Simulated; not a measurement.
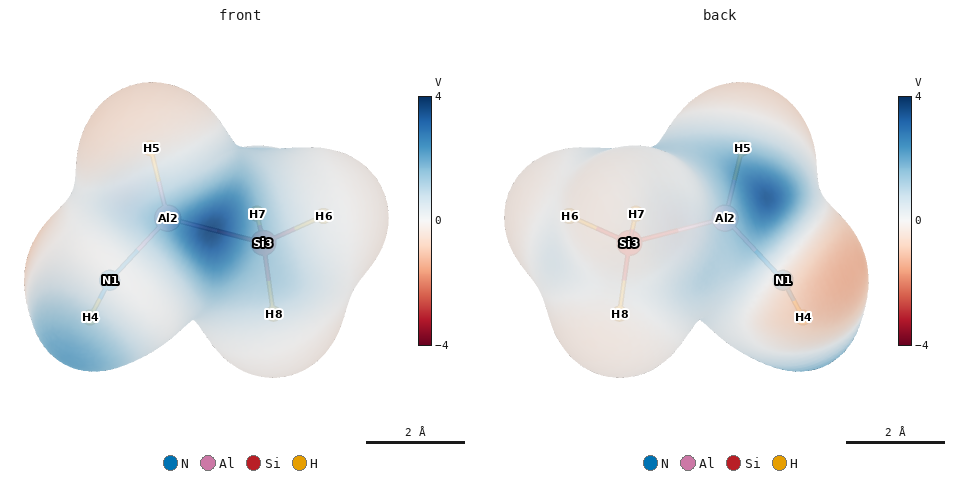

*AlH$_{5}$NSi (doublet). The electrostatic potential painted on the density surface at 0.002 e/bohr³, seen from the front and from behind; red is negative and blue positive.*

Level of theory: UHF/6-31G* in the program.

```xyz
8

N    -1.5337    0.8343   -1.3237
Al    0.0941    0.9764   -0.6414
Si    0.9028   -0.7912    0.8847
H    -2.5187    0.9814   -1.3538
H     0.9777    2.1818   -1.1635
H     1.5908   -0.2016    2.0580
H     1.8777   -1.6798    0.2087
H    -0.1978   -1.6404    1.3946
```

Q: Which sites attract a positive test charge, and which a negative one?

A: A positive charge is drawn to the negative regions and a negative charge to the positive ones. The most negative region (about −1.3 V, or −30 kcal/mol for a unit charge) lies over N1, the most positive (about +3.4 V, or +78 kcal/mol for a unit charge) over Al2. N1 is a likely acceptor of a hydrogen bond.

Timing: the run behind this (8 atoms in its input) took 39 s (wall time) on one thread of Arm Neoverse V1, with a peak memory of 0.14 GiB. The host was shared with other jobs. The program was a development build.
